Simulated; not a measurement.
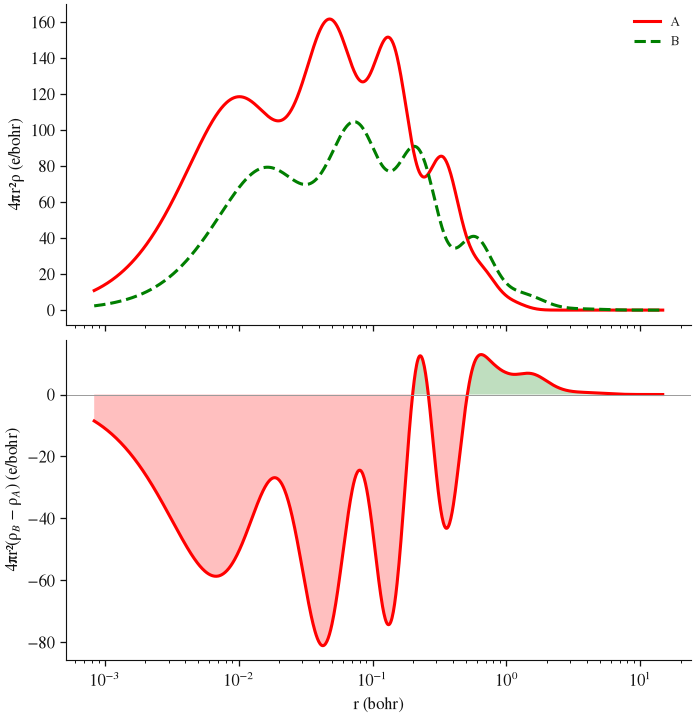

Two nuclei with the same 60 electrons, [Xe] 4f4 6s2 (high spin), were computed: Nd; Po²⁴⁺. The calculation used the in-house radial solver at this level: scalar-relativistic Kohn-Sham, PBE, spin-polarised, spherical densities, point nucleus.

The plot shows both radial densities and the radial density of run B less that of run A; on the logarithmic r axis, areas aren't charges.

Assign A and B and describe the change of the density.

A is Po²⁴⁺; B is Nd. B holds 16 electrons more than A where the difference is positive (most at r = 0.65 bohr) and 16 electrons fewer where it is negative (most at r = 0.043 bohr), with no net change. The larger nuclear charge draws every shell in.

Cost: two timed runs behind this needed 0.19 s of wall time each, on one thread (processor not recorded).
